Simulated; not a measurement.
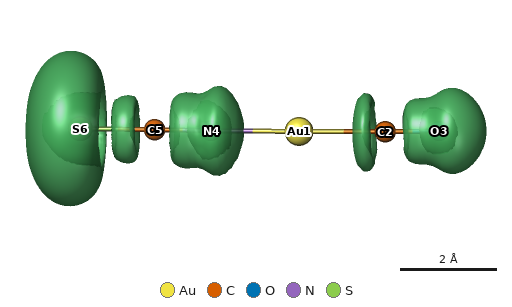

C₂AuNOS (Au(CO)(NCS)). Isosurface of the electron localisation function at 0.75 (green), seen from one side. Core shells and regions of very low density are left out.

Geometry: GFN2-xTB; core potentials replace the inner electrons of Au.

Level of theory: isolated molecule in a Gaussian basis; Hartree-Fock.

The calculation's input:

```
crystal:
  periodic: [false, false, false]
  atoms:
    - {symbol: Au, position_ang: [0.013700, 0.010430, 0.787860]}
    - {symbol: C, position_ang: [0.009740, 0.016410, 2.599650]}
    - {symbol: O, position_ang: [-0.005680, 0.004950, 3.733910]}
    - {symbol: N, position_ang: [0.010440, -0.004370, -1.064590]}
    - {symbol: C, position_ang: [-0.005250, -0.011220, -2.246740]}
    - {symbol: S, position_ang: [-0.022950, -0.016200, -3.810100]}
basis:
  gaussian:
    orbitals: def2-SVP
hamiltonian:
  xc: hf
accuracy: high
output: {forces: true, orbitals: {seedname: orbitals}}
```

Launched as:

```sh
dft run run.yaml --threads 1 --pin off --max-ram 3480MiB --events-out events.jsonl --progress --plain --runs-dir runs
```

**Identify the bonds, lone pairs and shells in this picture.**

The ELF exceeds this value in one region between bonded C–S atoms (shared pairs), one lobe of the valence shell of C pointing towards Au (polar bonds), one region on N in which the atom's valence shell and bonds are merged, one region on O in which the atom's valence shell and bonds are merged and one ring or bowl of non-bonding electrons around S. Along the contacts the grid gives the following. C–O (1.13 Å): the ELF peaks at about 0.95 between the atoms (a multiple bond). C–N (1.18 Å): the ELF peaks at about 0.85 between the atoms; a multiple bond.

The run behind this (6 atoms in its input) took 7.8 s on one thread of Intel Xeon at 2.7 GHz. The host was shared with other jobs. The program was a development build.
